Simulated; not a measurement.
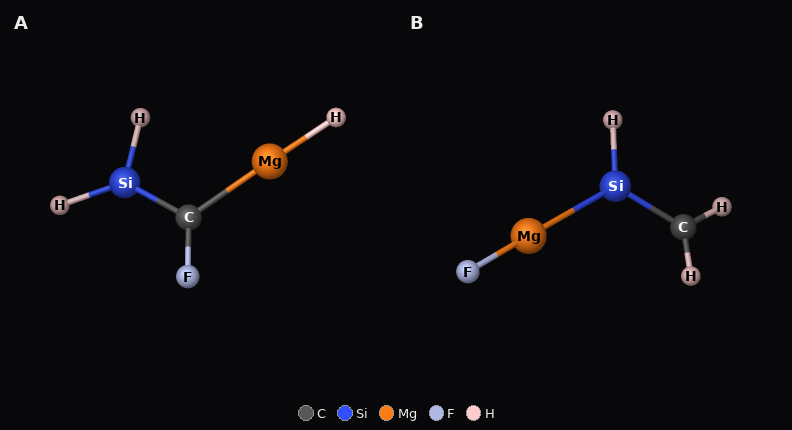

2 stationary structures of one formula. Geometries: PBE-D4/def2-SVP. Electronic energies: PBE-D4/def2-SVP, without zero-point energy. No frequency run is at hand to confirm each as a minimum. Each is one conformer, not always the lowest.

> Which is lowest in energy, and by how much?

B is lowest (Cs); A lies 74.9 kcal/mol above it (Cs).

Timing: of two timed runs behind this (inputs of 7 atoms), the shorter needed 21 s of wall time and the longer 60 s, on 2 threads of Arm Neoverse V1. The hosts were shared, and the program was a development build.
